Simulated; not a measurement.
# Ligand exchange: C4H9Br + SnH3Cl → C4H9Cl + SnH3Br

Species: C4H9Br (2-bromo-2-methylpropane) `CC(C)(C)Br`, singlet; SnH3Cl `[Cl][SnH3]`, singlet; C4H9Cl (2-chloro-2-methylpropane) `CC(C)(C)Cl`, singlet; SnH3Br `[Br][SnH3]`, singlet. The partners trade Br for Cl: C–Br and Sn–Cl bonds give way to C–Cl and Sn–Br.

Shapes, held fixed at every level: PBE0-D4/def2-TZVP. Programs: an electronic-structure code. The zero-point and thermal change to 298 K, harmonic and unscaled (PBE0-D4/def2-TZVP), is +0.4 kJ/mol.

| level | kind | ΔH(298 K) (kJ/mol) | less CCSD(T)/def2-TZVPP |
| --- | --- | --- | --- |
| HF/def2-TZVPP | Hartree–Fock | -12.9 | -8.7 |
| B3LYP-D4/def2-TZVPP | global hybrid | -7.3 | -3.1 |
| PBE0-D4/def2-TZVPP | global hybrid | -9.5 | -5.3 |
| r2SCAN0-D4/def2-TZVPP | global hybrid | -9.9 | -5.7 |
| B2PLYP/def2-TZVPP | double hybrid | -7.0 | -2.8 |
| MP2/def2-SVP | perturbation theory | -13.1 | -8.9 |
| CCSD/def2-TZVPP | coupled cluster or CI | -5.0 | -0.8 |
| CCSD(T)/def2-TZVPP | coupled cluster or CI | -4.2 | 0.0 |

The highest level, CCSD(T)/def2-TZVPP, gives ΔH(298 K) = -4.2 kJ/mol; the levels span -13.1 to -4.2. The column of differences is taken from that level and isn't an error. No measured value is set beside it here. For atoms past krypton def2 sets carry core potentials with scalar relativity. Relativity is left out for Br unless named. Correlated rows may include outer-core shells of Br, Sn, which these sets cover unevenly.

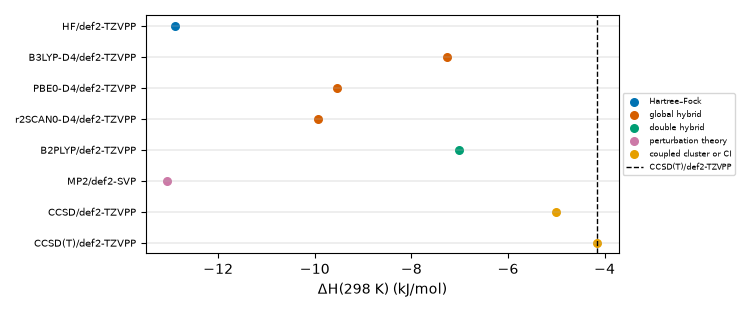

The values of the table, level by level.

Timing: 28 timed runs behind this (inputs of 5 to 14 atoms) took 0.65 s to 3.6 min of wall time each (median 4 s), on 2 to 4 threads of AMD EPYC 7R13 or Intel Xeon 6975P-C (where recorded), plus one NVIDIA H100 GPU for 7 of the runs. Some hosts and some GPUs were shared with other jobs. The program was a development build.
